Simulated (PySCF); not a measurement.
# CrH₂⁺: doublet, from a linear start

The task is one start of a wider search on CrH₂⁺: the doublet, from a linear start. It is relaxed, tested by its Hessian and followed downhill if it is a saddle.

Program: PySCF 2.14.0. Level of theory: PBE0, basis Cr def2-TZVP, H def2-TZVP, no relativity, density fitting. These are calculated values, not measurements.

## 1. The system as given

3 atoms, charge 1, spin multiplicity 2.

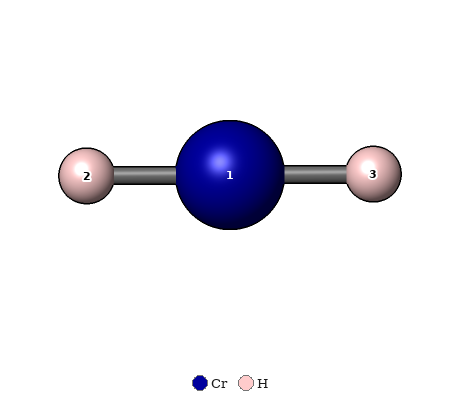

As it starts; chromium blue, hydrogen pink; atoms are numbered from 1 in the order of the file.

Z-matrix (Å, degrees; charge 1 multiplicity 2):
```
Cr
H  1 1.5092
H  1 1.5092 2 180.00
```

## 2. Relaxing the doublet from the linear start

One driver script runs all steps and calls PySCF; scf.py shows how it sets up the SCF of each step. The optimiser is the driver's own. Before each start the driver seeks the lowest SCF state from one or more starting densities and follows internal instabilities, so scf.py alone need not reach the same state.

The program finds D∞h symmetry in the start, which this walk keeps.

scf.py

```python
from pyscf import gto, scf, dft
mol = gto.M(atom='''
Cr     0.000000     0.000000     0.000000
H      0.000000     0.000000     1.509200
H      0.000000     0.000000    -1.509200''',
    basis={'Cr': 'def2-TZVP', 'H': 'def2-TZVP'},
    charge=1, spin=1)
mf = dft.UKS(mol, xc='PBE0')
mf.grids.atom_grid = (50, 194)
aux = {'Cr': 'def2-universal-JKFIT', 'H': 'def2-universal-JKFIT'}
mf = mf.density_fit(auxbasis=aux)
mf.kernel()
```

Steps of the walk:

```
step   energy (Eh)  change (kJ/mol)  largest symmetric gradient (Eh/bohr)
   0  -1044.956902             0.00                               0.05546
   1  -1044.970033           -34.47                               0.03098
   2  -1044.977312           -53.59                               0.01030
   3  -1044.978456           -56.59                               0.00271
   4  -1044.978559           -56.86                               0.00036
   5  -1044.978584           -56.93                               0.00012
   6  -1044.978584           -56.93                               0.00006
```

The walk needed 5.3 s of wall time on 4 threads, shared host.

Positions (Å) and forces (eV/Å) along the way:

```
step 0
Cr   0.000   0.000   0.000   0.000   0.000   0.000
H    0.000   0.000   1.509   0.000   0.000   2.852
H    0.000   0.000  -1.509   0.000   0.000  -2.852
step 1
Cr   0.000   0.000   0.000   0.000   0.000   0.000
H    0.000   0.000   1.591   0.000   0.000   1.593
H    0.000   0.000  -1.591   0.000   0.000  -1.593
step 3
Cr   0.000   0.000   0.000   0.000   0.000   0.000
H    0.000   0.000   1.734   0.000   0.000   0.140
H    0.000   0.000  -1.734   0.000   0.000  -0.140
step 6
Cr   0.000   0.000   0.000   0.000   0.000   0.000
H    0.000   0.000   1.755   0.001   0.000  -0.003
H    0.000   0.000  -1.755  -0.001   0.000   0.003
```

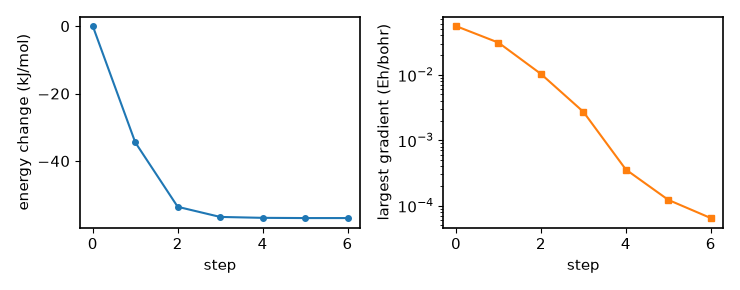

How energy and gradient fall.

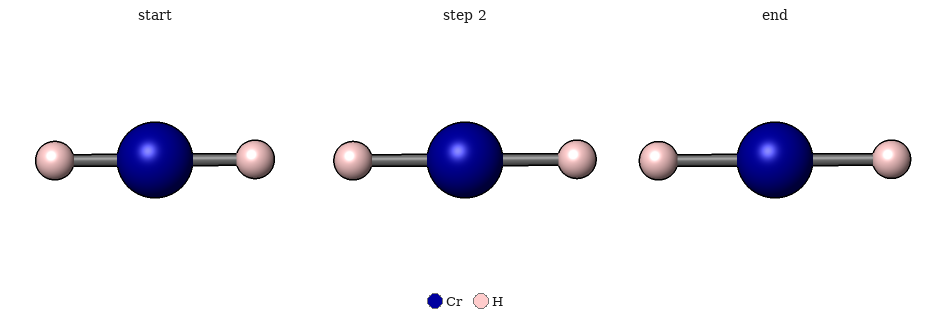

Start and end of the relaxation, with a step between.

It settles in D∞h symmetry, 56.9 kJ/mol below the start, after 6 steps: Cr–H 1.755 Å (×2); H–Cr–H 180.0°.

## 3. Hessian and properties

The point is checked on the finer grid, and tightened if its gradient asks for it. The Hessian and the dipole derivatives come from central differences of analytic gradients, with steps of 0.01 bohr.

Changes to scf.py since step 2:

```diff
@@ -4,2 +4,2 @@
-H      0.000000     0.000000     1.509200
-H      0.000000     0.000000    -1.509200''',
+H     -0.000000    -0.000000     1.755062
+H      0.000000     0.000000    -1.755062''',
@@ -9 +9 @@
-mf.grids.atom_grid = (50, 194)
+mf.grids.atom_grid = (75, 302)
```

This SCF starts from the last density.

Log of the central SCF (cycles and frontier levels):

```text
init E= -1044.97861941334
[... the frontier-level lines of each cycle are left out ...]
cycle= 1 E= -1044.97861941349  delta_E= -1.53e-10  |g|= 5.16e-06  |ddm|= 1.56e-05
cycle= 2 E= -1044.97861941364  delta_E= -1.48e-10  |g|= 5.59e-06  |ddm|= 1.56e-05
cycle= 3 E= -1044.97861941369  delta_E= -5.82e-11  |g|= 4.92e-06  |ddm|= 5.87e-06
Extra cycle  E= -1044.97861941385  delta_E= -1.52e-10  |g|= 4.91e-06  |ddm|= 1.54e-05
converged SCF energy = -1044.97861941385  <S^2> = 2.8213065  2S+1 = 3.5050286
```

The whole step took 7.1 s.

Geometry: D∞h; Cr–H 1.755 Å (×2); H–Cr–H 180.0°.

Modes, for the most abundant isotopes:

```csv
ω (cm⁻¹),IR (km/mol),μ (u),type
753i,114,1.05,bend
689i,87.4,1.05,bend
659,2100,1.05,stretch
1391,0.0,1.01,stretch
```

With 2 modes imaginary (up to 753i cm⁻¹) this point is a saddle.

Here the density breaks the symmetry of the frame, and no labels are given; pairs that should be degenerate can split.

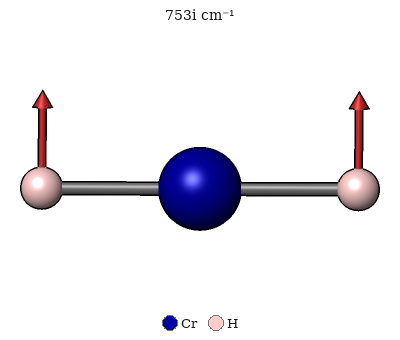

The imaginary mode, as arrows.

Constants and moments:

* Dipole moment about the centre of mass: 0.00 D
* Highest occupied level: -13.50 eV
* Lowest empty level: -11.14 eV
* Rotational constants: 2.715 cm⁻¹
* Zero-point energy (real modes): 12.3 kJ/mol
* Principal polarisabilities: 14.8, 15.2, 72.1 bohr³
* Principal traceless quadrupole moments about the centre of mass: -0.83, 0.40, 0.43 D Å
* Spin squared ⟨S²⟩: 2.821

Populations by atom (charges in e):

```json
{"atom": "Cr1", "Mulliken": "0.67", "Löwdin": "0.80", "polar tensor": "0.58", "spin (Mulliken)": "2.12", "Mayer order to Cr1": "–"}
{"atom": "H2,3", "Mulliken": "0.16", "Löwdin": "0.10", "polar tensor": "0.21", "spin (Mulliken)": "-0.56", "Mayer order to Cr1": "0.59"}
```

Mulliken populations on Cr1: s 6.51, p 12.17, d 4.64, f 0.00.

## 4. Leaving the saddle point

The start is the last point, displaced along its most imaginary mode.

The program finds C2v symmetry in the start, which this walk keeps. The walk stops when the largest gradient is under 0.0003 Eh/bohr and the energy has settled too.

Changes to scf.py since step 3:

```diff
@@ -3,3 +3,3 @@
-Cr     0.000000     0.000000     0.000000
-H     -0.000000    -0.000000     1.755062
-H      0.000000     0.000000    -1.755062''',
+Cr    -0.004577    -0.000859     0.000000
+H      0.117941     0.022126     1.755062
+H      0.117935     0.022125    -1.755062''',
@@ -9 +9 @@
-mf.grids.atom_grid = (75, 302)
+mf.grids.atom_grid = (50, 194)
```

Energy and gradient, step by step:

```
step   energy (Eh)  change (kJ/mol)  largest symmetric gradient (Eh/bohr)
   0  -1044.979660             0.00                               0.00837
   1  -1044.982347            -7.06                               0.01263
   2  -1044.987548           -20.71                               0.01429
   3  -1044.989620           -26.15                               0.02626
   4  -1044.992615           -34.01                               0.02310
   5  -1044.994190           -38.15                               0.02186
   6  -1045.005217           -67.10                               0.02635
   7  -1045.010432           -80.79                               0.01572
   8  -1045.011498           -83.59                               0.00663
   9  -1045.011916           -84.69                               0.00019
  10  -1045.011918           -84.69                               0.00007
```

The walk took 7.7 s.

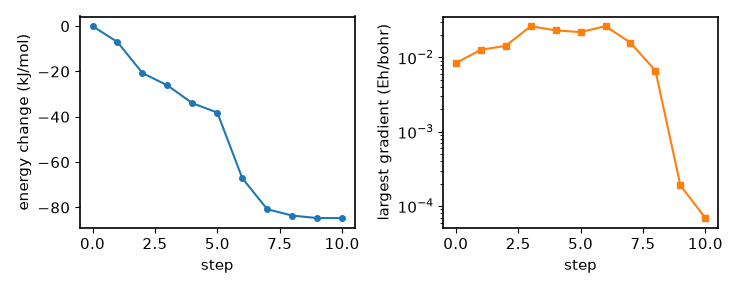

Energy and largest gradient along the walk.

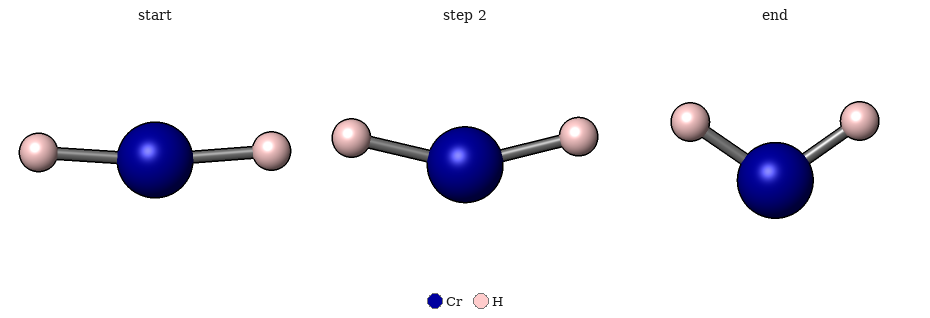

Start and end of the relaxation, with a step between.

End point (C2v, 10 steps, 84.7 kJ/mol gained): Cr–H 1.555 Å (×2); H–Cr–H 110.3°.

## 5. Frequencies

As before: finer grid, then central differences.

Changes to scf.py since step 4:

```diff
@@ -3,3 +3,3 @@
-Cr    -0.004577    -0.000859     0.000000
-H      0.117941     0.022126     1.755062
-H      0.117935     0.022125    -1.755062''',
+Cr    -0.032604    -0.006117     0.000000
+H      0.840168     0.157616     1.276209
+H      0.840163     0.157615    -1.276212''',
@@ -9 +9 @@
-mf.grids.atom_grid = (50, 194)
+mf.grids.atom_grid = (75, 302)
```

SCF at the final geometry:

```text
init E= -1045.01197037218
[... the frontier-level lines of each cycle are left out ...]
cycle= 1 E= -1045.01197037201  delta_E= 1.72e-10  |g|= 3.64e-05  |ddm|= 3.12e-05
cycle= 2 E= -1045.01197036913  delta_E= 2.88e-09  |g|= 0.000102  |ddm|= 6.55e-05
cycle= 3 E= -1045.01197037264  delta_E= -3.51e-09  |g|= 4.44e-06  |ddm|= 4.72e-05
cycle= 4 E= -1045.01197037314  delta_E= -4.99e-10  |g|= 2.54e-06  |ddm|= 9.01e-05
cycle= 5 E= -1045.01197037323  delta_E= -9.69e-11  |g|= 2.07e-06  |ddm|= 3.04e-05
Extra cycle  E= -1045.01197037326  delta_E= -2.84e-11  |g|= 2.06e-06  |ddm|= 7.18e-06
converged SCF energy = -1045.01197037326  <S^2> = 1.7771094  2S+1 = 2.8475319
```

The whole step took 7.2 s.

Geometry: C2v; Cr–H 1.555 Å (×2); H–Cr–H 110.3°.

Harmonic modes (main isotopes):

| symmetry | ω (cm⁻¹) | IR (km/mol) | type |
| --- | --- | --- | --- |
| a1 | 611 | 30.2 | bend |
| a1 | 1940 | 0.1 | stretch |
| b2 | 1948 | 21.5 | stretch |

Every mode is real; the point is a minimum.

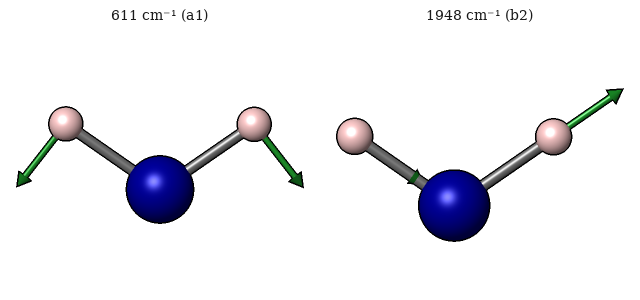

Displacements of 2 of the modes, as arrows (one member where a mode is degenerate).

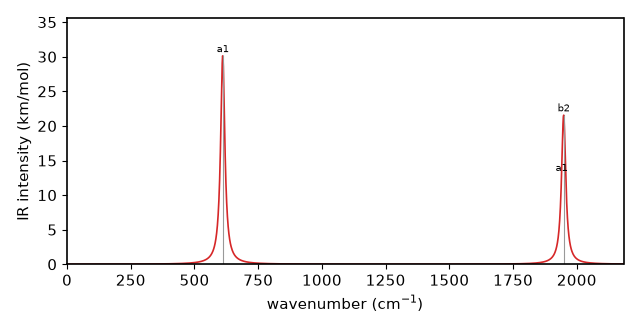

The harmonic infrared spectrum (widths in cm⁻¹). Lines are broadened to a width of 20 cm⁻¹ (Lorentzian).

Properties at this point:

```yaml
Dipole_moment_about_the_centre_of_mass: 1.94 D
Highest_occupied_level: -14.94 eV
Lowest_empty_level: -10.54 eV
Rotational_constants: 11.02, 5.135, 3.503 cm⁻¹
Zero-point_energy: 26.9 kJ/mol
Principal_polarisabilities: 12.7, 18.9, 35.4 bohr³
Principal_traceless_quadrupole_moments_about_the_centre_of_mass: -1.93, 0.11, 1.83 D Å
Entropy_at_298.15_K_and_1_bar_electronic_part_spin_only: 222.2 J/(mol K)
Heat_capacity_Cp_at_298.15_K: 37.6 J/(mol K)
Enthalpy_at_298.15_K_above_0_K: 10.32 kJ/mol
Rotational_symmetry_number: 2
Spin_squared_⟨S²⟩: 1.777
```

Charges (e) and bond orders:

| atom | Mulliken | Löwdin | polar tensor | spin (Mulliken) | Mayer order to Cr1 |
| --- | --- | --- | --- | --- | --- |
| Cr1 | 0.82 | 0.93 | 1.29 | 1.20 | – |
| H2,3 | 0.09 | 0.03 | -0.15 | -0.10 | 0.98 |

Outer orbital energies (eV). α occupied: -88.54, -60.28, -59.35, -58.92, -16.09, -16.04, -16.02, -15.55; empty: -10.54, -9.23, -9.17, -7.10. β occupied: -581.35, -87.09, -58.24, -57.87, -57.75, -16.12, -15.78, -14.94; empty: -10.02, -9.05, -8.70, -8.42.

Mulliken populations on Cr1: s 6.53, p 12.21, d 4.45, f 0.00.

## 6. The points found, side by side

| spin | group | bonds | imaginary modes (cm⁻¹) | ΔE (kJ/mol) | with zero-point energy |
| --- | --- | --- | --- | --- | --- |
| broken-symmetry (Ms = 1/2) | C2v | Cr–H 1.555 Å (×2) | none | 0.0 | 0.0 |
| broken-symmetry (Ms = 1/2) | D∞h (density of lower symmetry) | Cr–H 1.755 Å (×2) | 753i, 689i | 87.6 | – |

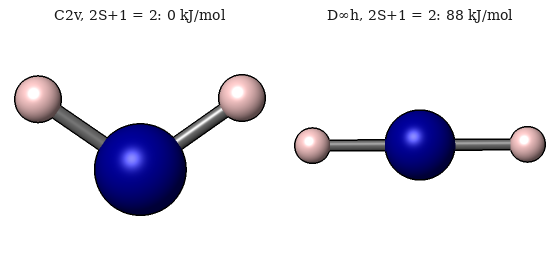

The points, lowest first (chromium blue, hydrogen pink).

## 7. Results

```
                                          quantity                             value
                                           minimum   broken-symmetry (Ms = 1/2), C2v
                                          geometry  Cr–H 1.555 Å (×2); H–Cr–H 110.3°
                                wavenumbers (cm⁻¹)    611 (a1), 1940 (a1), 1948 (b2)
                    dipole moment (centre of mass)                            1.94 D
highest occupied, lowest empty level (either spin)                 -14.94, -10.54 eV
                        polar-tensor charge of Cr1                           +1.29 e
                                 zero-point energy                       26.9 kJ/mol
                               entropy at 298.15 K                   222.2 J/(mol K)
                                              ⟨S²⟩                             1.777
```

What this shows: The linear start (D∞h) ends in a minimum of C2v symmetry, after a stop at a second-order saddle point 87.6 kJ/mol higher, from which it was pushed off along an imaginary mode. The determinant is spin-contaminated (⟨S²⟩ = 1.78 against 0.75), so it is no pure spin state. In the infrared the band at 611 cm⁻¹ (a1, bend) leads. Other starts or spin states, not run here, may lie lower. The determinant is spin-contaminated (⟨S²⟩ = 1.78, pure value 0.75). One determinant may miss the lowest occupation of an open d or f shell.

The search up to here needed 44 s of wall time on 4 threads, shared host.
